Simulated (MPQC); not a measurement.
# H2S (SMILES S): levels of theory compared

Wanted: a comparison of 3 runs (HF/3-21G, HF/cc-pVDZ, B3LYP/6-31G*) of H2S. 

Program for the calculation: MPQC 2.3.1.

2 further runs of the same task are left out: 1 that didn't finish, 1 set aside as unsound or not needed.

### 1 Starting point

H2S: 3 atoms, total charge 0, spin state singlet. SMILES: `S`. The shape is that of a PBE0-D4/def2-TZVP optimisation.

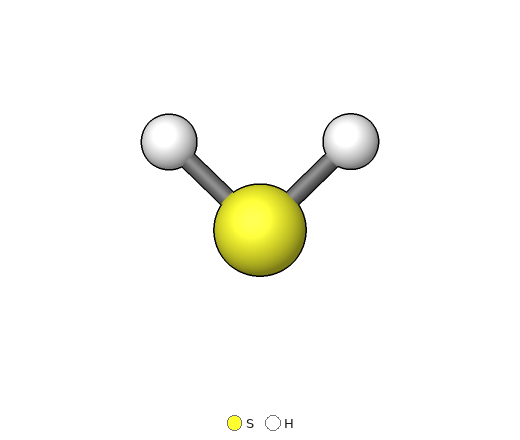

The structure, seen from a chosen angle (sulfur yellow, hydrogen white).

### 2 Energy and forces at HF/3-21G (run 1)

mol.in reads:

```
% emacs should use -*- KeyVal -*- mode
molecule<Molecule>: (
  symmetry = c1
  unit = angstrom
  { atoms geometry } = {
    S  [ 0.495500    -0.280600     0.243900 ]
    H  [ 0.097900     0.997700     0.162400 ]
    H  [ -0.593400    -0.717100    -0.406300 ]
  }
)
basis<GaussianBasisSet>: (
  name = "3-21G"
  molecule = $:molecule
  basisdir = "."
  puream = yes
)
mpqc: (
  checkpoint = no
  savestate = no
  restart = no
  do_energy = yes
  do_gradient = yes
  optimize = no
  mole<CLHF>: (
    molecule = $:molecule
    basis = $:basis
    total_charge = 0
    memory = 1000000000
    print_evals = yes
    print_npa = yes
    maxiter = 120
    value_accuracy = 1e-08
    guess_wavefunction<CLHF>: (
      molecule = $:molecule
      total_charge = 0
      memory = 1000000000
      value_accuracy = 1e-3
      basis<GaussianBasisSet>: (
        name = "STO-3G"
        molecule = $:molecule
      )
    )
  )
)
```

The basis set 3-21G is read from a file made from the Basis Set Exchange's data (not shown).

Command:

```console
$ mpqc mol.in > mol.out
```

What it wrote:

```text
MPQC: Massively Parallel Quantum Chemistry
[...]
      CLSCF::init: total charge = 0
[...]
      nbasis = 11
[...]
      iter     1 energy = -394.0647622046 delta = 7.54286e-01
[...]
  LUMO is    10   A =   0.179862
  total scf energy = -396.7041441536
[...]
Value of the MolecularEnergy: -396.7041441536
  Gradient of the MolecularEnergy:
      1   -0.0000014721
      2    0.0000336615
      3    0.0000028355
      4   -0.0028175460
      5   -0.0070429980
      6   -0.0023237135
      7    0.0028190181
      8    0.0070093365
      9    0.0023208780
  Function Parameters:
    value_accuracy    = 1.067348e-09 (1.000000e-08) (computed)
[...]
      symmetry = c1
[...]
```

Run time: 0.14 s. Hardware: 1 thread of Arm Neoverse N1, shared host.

### 3 Energy and forces at HF/cc-pVDZ (run 2)

job.in reads:

```
% H2S
molecule<Molecule>: (
    symmetry = c1
    unit = bohr
    { atoms geometry } = {
        S  [ 0.93635929  -0.53025715   0.46090420 ]
        H  [ 0.18500419   1.88537975   0.30689152 ]
        H  [ -1.12136348  -1.35512260  -0.76779572 ]
    }
)
basis<GaussianBasisSet>: (
    name = "cc-pVDZ"
    molecule = $:molecule
    basisdir = "."
    puream = yes
)
mpqc: (
    checkpoint = no
    savestate = no
    restart = no
    do_energy = yes
    do_gradient = yes
    optimize = no
    mole<CLHF>: (
        molecule = $:molecule
        basis = $:basis
        total_charge = 0
        memory = 1000000000
        print_evals = yes
        print_npa = yes
        maxiter = 120
        value_accuracy = 1e-08
        guess_wavefunction<CLHF>: (
            molecule = $:molecule
            total_charge = 0
            memory = 1000000000
            value_accuracy = 1e-3
            basis<GaussianBasisSet>: (
                name = "STO-2G"
                molecule = $:molecule
            )
        )
    )
)
```

The basis set cc-pVDZ is read from a file made from the Basis Set Exchange's data (not shown).

Command:

```console
$ mpqc -o job.out job.in
```

What it wrote:

```text
MPQC: Massively Parallel Quantum Chemistry
[...]
      CLSCF::init: total charge = 0
[...]
      nbasis = 11
[...]
      iter     1 energy = -383.3586270900 delta = 7.47509e-01
[...]
  LUMO is    10   A =   0.160912
  total scf energy = -398.6945771919
[...]
Value of the MolecularEnergy: -398.6945771919
  Gradient of the MolecularEnergy:
      1    0.0037021300
      2   -0.0020604561
      3    0.0018262090
      4   -0.0022372228
      5    0.0000335899
      6   -0.0012349815
      7   -0.0014649072
      8    0.0020268662
      9   -0.0005912275
  Function Parameters:
    value_accuracy    = 7.783904e-09 (1.000000e-08) (computed)
[...]
      symmetry = c1
[...]
```

It took 1 s on 1 thread of Arm Neoverse N1, shared host.

### 4 Energy and forces at B3LYP/6-31G(d) (spherical functions) (run 3)

mol.in reads:

```
molecule<Molecule>: (
    symmetry = c1
    unit = angstrom
    { atoms geometry } = {
        S  [ 0.495500      -0.280600       0.243900 ]
        H  [ 0.097900       0.997700       0.162400 ]
        H  [ -0.593400      -0.717100      -0.406300 ]
    }
)
basis<GaussianBasisSet>: (
    name = "6-31G*"
    molecule = $:molecule
    basisdir = "."
    puream = yes
)
mpqc: (
    checkpoint = no
    savestate = no
    restart = no
    do_energy = yes
    do_gradient = yes
    optimize = no
    mole<CLKS>: (
        molecule = $:molecule
        basis = $:basis
        total_charge = 0
        memory = 1000000000
        print_evals = yes
        print_npa = yes
        maxiter = 120
        value_accuracy = 1e-08
        functional<StdDenFunctional>: ( name = "B3LYP" )
        integrator<RadialAngularIntegrator>: ( grid = xfine )
        guess_wavefunction<CLHF>: (
            molecule = $:molecule
            total_charge = 0
            memory = 1000000000
            value_accuracy = 1e-3
            basis<GaussianBasisSet>: (
                name = "MINI (Huzinaga)"
                molecule = $:molecule
            )
        )
    )
)
```

The basis set 6-31G* is read from a file made from the Basis Set Exchange's data (not shown).

Command:

```console
$ mpqc -o mol.out mol.in
```

What it wrote:

```text
MPQC: Massively Parallel Quantum Chemistry
[...]
      CLSCF::init: total charge = 0
[...]
      nbasis = 11
[...]
      iter     1 energy = -396.5237747930 delta = 7.31998e-01
[...]
  Integrated electron density error = 0.000073625421
  iter     1 energy = -399.2274301362 delta = 3.37741e-01
  Integrated electron density error = -0.000012874929
  iter     2 energy = -399.3662013092 delta = 4.26947e-02
[...]
  Integrated electron density error = -0.000000000277
  iter    10 energy = -399.3824116777 delta = 8.49489e-07
  Integrated electron density error = -0.000000000277
  iter    11 energy = -399.3824116777 delta = 1.62925e-07
  Integrated electron density error = -0.000000000277
  iter    12 energy = -399.3824116777 delta = 4.26073e-08
[...]
  LUMO is    10   A =   0.020939
  total scf energy = -399.3824116777
[...]
  Integrated electron density error = -0.000000000716
  Total Gradient:
[...]
Value of the MolecularEnergy: -399.3824116777
  Gradient of the MolecularEnergy:
      1   -0.0039621163
      2    0.0022777636
      3   -0.0019465307
      4    0.0006795613
      5   -0.0044040341
      6   -0.0001014048
      7    0.0032825550
      8    0.0021262706
      9    0.0020479355
  Closed Shell Kohn-Sham (CLKS) Parameters:
    Function Parameters:
[...]
        symmetry = c1
[...]
```

Wall time 4.5 s (1 thread of Arm Neoverse N1, shared host).

### 5 Overview of the runs

```
run                               level   starting guess  integration grid  energy (Eh)  HOMO energy (eV)  LUMO energy (eV)  HOMO–LUMO gap (eV)  wall time
  1                            HF/3-21G           STO-3G                 –  -396.704144            -10.69              4.89               15.58     0.14 s
  2                          HF/cc-pVDZ           STO-2G                 –  -398.694577            -10.35              4.38               14.72        1 s
  3  B3LYP/6-31G* (spherical functions)  MINI (Huzinaga)             xfine  -399.382412             -7.12              0.57                7.69      4.5 s
```

### 6 What came out

```
                       quantity          value
            run 3: total energy  -399.38241 Eh
             run 3: HOMO energy       -7.12 eV
             run 3: LUMO energy        0.57 eV
           run 3: HOMO–LUMO gap        7.69 eV
run 3: largest force on an atom     0.255 eV/Å
```

The HOMO–LUMO gap runs from 7.69 eV (B3LYP/6-31G*) to 15.58 eV (HF/3-21G). The two ends differ in method and basis. All runs together took 5.7 s, the longest 4.5 s.
